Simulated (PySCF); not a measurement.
## Electronic structure of CH3NSi···H2O (SMILES N#C[SiH3].O) in real space

```xyz
9

Si    0.4322   -0.2050    0.3956
C    -0.9055    0.3915   -0.7610
N    -1.7236    0.7201   -1.5136
H     0.3752    0.6970    1.5792
H     0.1148   -1.6011    0.7797
H     1.7352   -0.0603   -0.2989
O     0.2728   -1.8788   -2.2023
H    -0.4974   -1.3984   -2.5248
H     0.9383   -1.7739   -2.8874
```

Geometry: PBE0-D3(BJ)/def2-SVPD.

The calculation used PySCF 2.14.0, wB97M-D3(BJ)/def2-TZVPD, SCF density, gas phase.

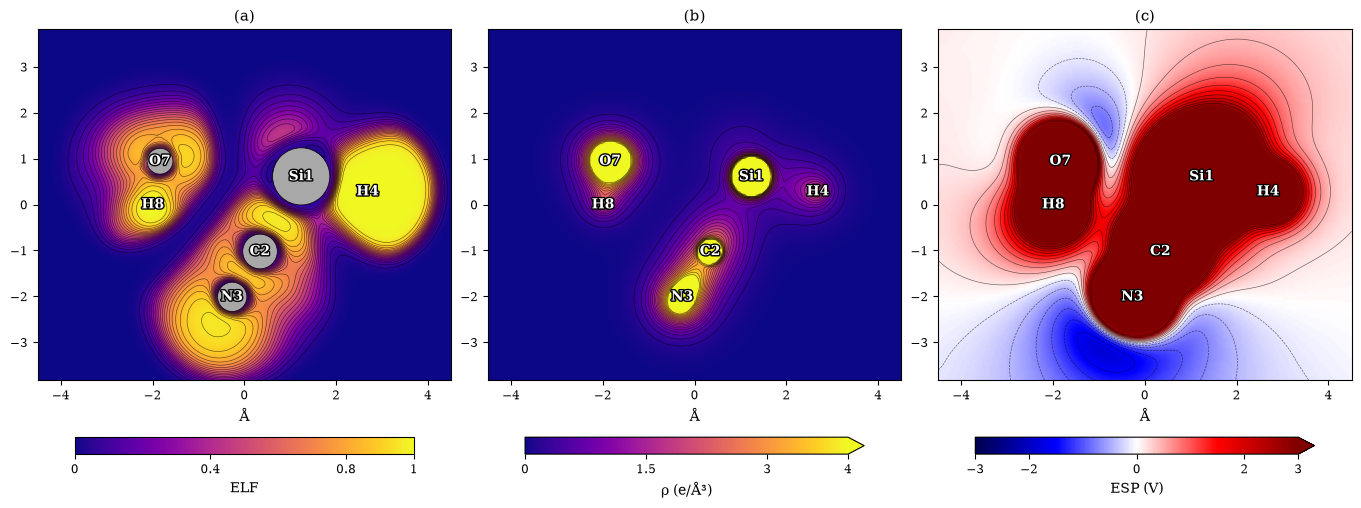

Figure 1. (a) ELF; (b) electron density; (c) molecular electrostatic potential on the plane of atoms C2, Si1 and H4. Grey discs cover the atomic cores in the ELF map.

Read the bonding off the picture.

Answer. Atoms in the plane: Si, C, N, H and O.
Si1···O7 (3.09 Å): the density falls to about 0.06 e/Å³ on the way; the ELF dips to about 0.05 between them.
C–N (1.16 Å): ρ at the midpoint is about 3.7 e/Å³; the ELF peaks at about 0.85 between the atoms: a short, multiple covalent bond.
C–Si (1.87 Å): ρ at the midpoint is about 0.9 e/Å³; the ELF peaks at about 0.95 between the atoms, as expected for localised, covalent bonding.
O–H (0.96 Å): ρ at the midpoint is about 3.8 e/Å³; the ELF climbs to about 1 towards the hydrogen, as it does in any bond to H: an ordinary covalent bond to hydrogen.
Si–H (1.49 Å): the density is about 0.81 e/Å³ at the midpoint; the ELF climbs to about 1 towards the hydrogen.
The ELF also peaks beside N3, away from the bonds: lone-pair regions.
Outside the dense part of the complex the potential is most negative (−1.8 V) near N3.

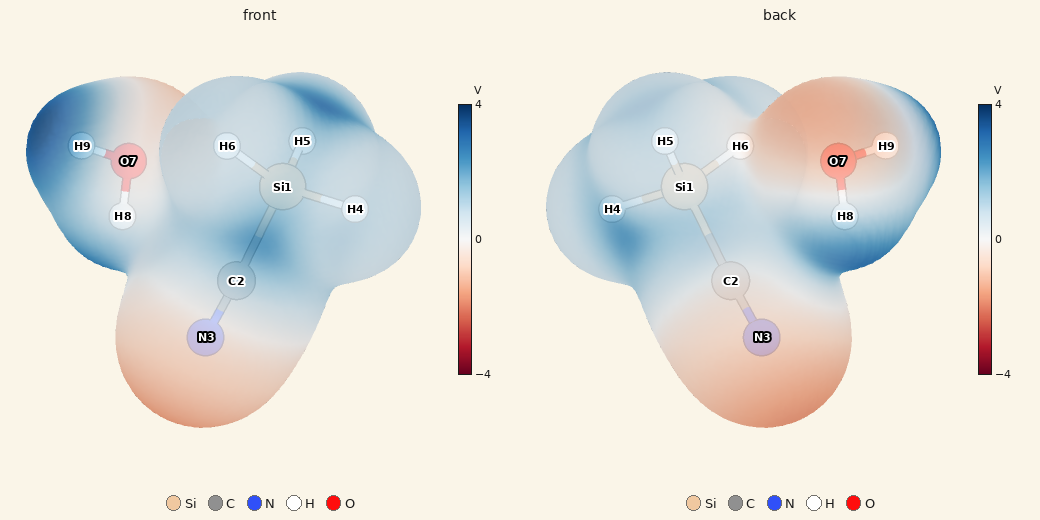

Figure 2. The molecular electrostatic potential painted on the density surface at 0.004 e/bohr³, seen from the front and from behind; the colour scale runs from red (negative) to blue (positive).

Which sites attract a positive test charge, and which a negative one?

Answer. A positive charge is drawn to the negative regions and a negative charge to the positive ones. The most negative region (about −1.7 V, or −39 kcal/mol for a unit charge) lies over N3, the most positive (about +3.5 V, or +81 kcal/mol for a unit charge) over H9. N3 is a likely acceptor of a hydrogen bond.

What dipole moment does the calculation give?

Answer. Its dipole moment is 2.64 D.

Timing: the PySCF run behind this (9 atoms in its input) took 50 s of wall time on one thread of Arm Neoverse V1, with a peak memory of 0.64 GiB. The host was shared with other jobs.
